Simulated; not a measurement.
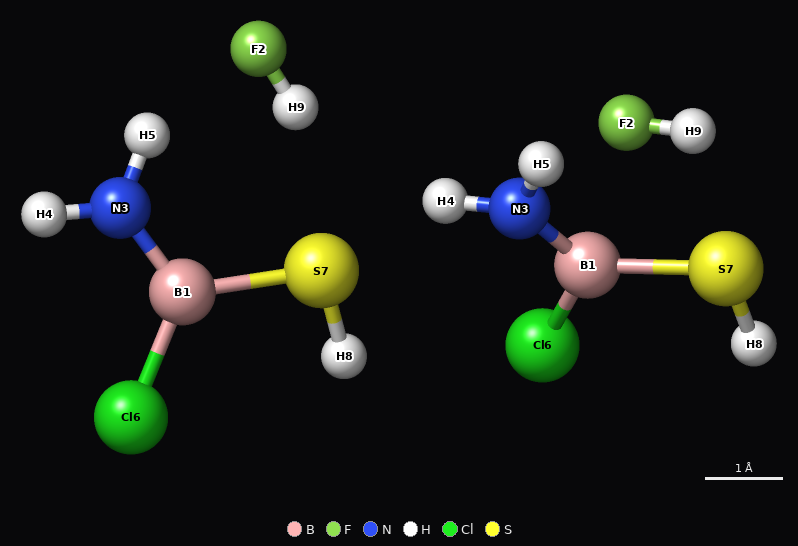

Two geometries of BNH₄SClF, drawn at one scale. One is the start of a relaxation, the other its converged end. Style: ball-and-stick. Shown at a tilt.

The calculation used RKS PBE0/6-31G*. Set-up: no spin polarisation; force threshold 0.03 eV/Å; at most 50 steps.

> Which of the two is the end point?

The left one is the relaxed one. The run was meant to prepare an end point of a later path (reaction) calculation, from a guessed geometry; whether the relaxed structure still is that end point isn't judged here. After 26 accepted moves (30 points after the start) the energy has fallen by 6.01 kcal/mol. Largest force component: 0.51 eV/Å at the start, 0.013 eV/Å at the end. The line search rejected the trial steps at points 5, 9, 15, 18 of the run, counted from 0. The forces were under the threshold at step 10 (counted from 0), but the run went on from there. Cl6 moves most after the best rigid fit: 1.61 Å. By element the largest moves are Cl 1.61 Å, F 1.49 Å, H 1.38 Å, S 0.62 Å, N 0.47 Å, B 0.36 Å. Near-neighbour distances that change, for instance: B1–S7 1.875 → 1.845 Å, F2–H9 0.930 → 0.944 Å, B1–N3 1.388 → 1.384 Å. Bond angles that change, for instance: B1–N3–H5 123.4° → 121.4°. Among other motions, groups turn about B1–S7 by about 30°.

Limits of the set-up: the start holds two separate molecules, 2.5 Å apart at their closest, whose relative position is a soft coordinate and is computed without a dispersion correction.

Time and hardware: the PBE0/6-31G* relaxation behind this (9 atoms in its input) took 88 s of wall time on 2 threads of Arm Neoverse V1, with a peak memory of 0.19 GiB. Command: `dft run input.yaml --threads 2 --pin off --max-ram 3072MiB --backend cpu --events-out ev --progress --plain --runs-dir out`. The host was shared with other jobs. The program was a development build.
